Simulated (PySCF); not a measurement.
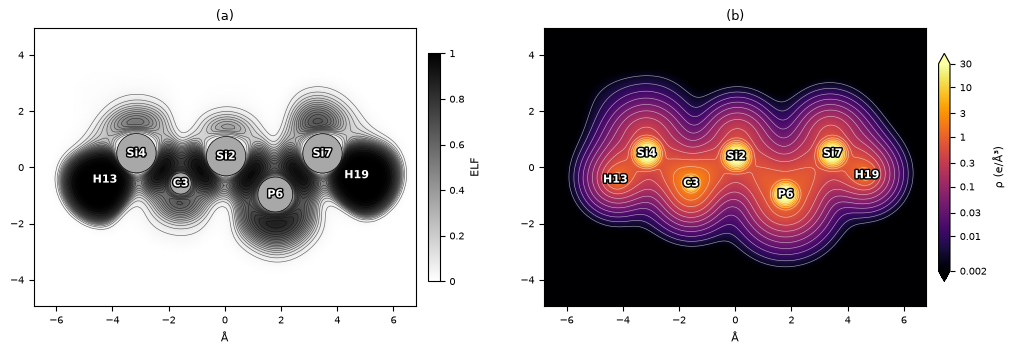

*CH$_{14}$FPSi$_{5}$. (a) electron localisation function; (b) electron density on the plane of atoms Si2, C3 and Si4. Grey discs cover the atomic cores in the ELF map.*

Geometry: GFN2-xTB.

Method: PySCF, PBE0/pcSseg-1, SCF density, gas phase, non-relativistic.

Input

```
{"job": {"kind": "nmr", "xc": "PBE0", "basis": "pcSseg-1"}, "charge": 0, "multiplicity": 1}
F      0.804746     1.582199     0.356777
Si    -0.107788     0.253217     0.209962
C      0.810586    -0.940407    -0.924786
Si     2.515461    -1.497944    -0.273416
Si     4.030758     0.232258    -0.074282
P     -2.031348     0.892634    -0.698505
Si    -2.815369     2.252435     0.882310
Si    -3.214288    -0.962283    -0.378245
H     -0.190582    -0.196892     1.598441
H      0.186314    -1.816376    -1.098753
H      0.938720    -0.465206    -1.898436
H      2.253333    -2.199636     0.993888
H      2.958120    -2.552003    -1.204416
H      4.229081     0.960834    -1.331714
H      3.674438     1.214280     0.949344
H      5.351109    -0.293988     0.296027
H     -2.765598     1.651742     2.219939
H     -2.005570     3.465904     0.849190
H     -4.206206     2.531586     0.527076
H     -3.125947    -1.480963     0.991033
H     -4.604147    -0.640534    -0.691422
H     -2.696234    -1.971469    -1.300861
```

Command:

```sh
OMP_NUM_THREADS=1 python probes_run.py task.json out
```

> What does the map show?

Atoms in the plane: Si, C, P and H.
C–Si (1.89 Å): ρ is about 0.94 e/Å³ halfway; the ELF peaks at about 0.95 between the atoms: a shared electron pair.
Si–P (2.22 Å): ρ at the midpoint is about 0.76 e/Å³; the ELF peaks at about 0.95 between the atoms, as expected for a shared electron pair.
Si–H (1.47 Å): the density is about 0.79 e/Å³ at the midpoint; the ELF climbs to about 1 towards the hydrogen, as it does in any bond to H.

Cost: the PBE0/pcSseg-1 NMR shielding run behind this (22 atoms in its input) took 2.4 min on one thread of Arm Neoverse N1, with a peak memory of 1.2 GiB. The host was shared, so the time is rough.
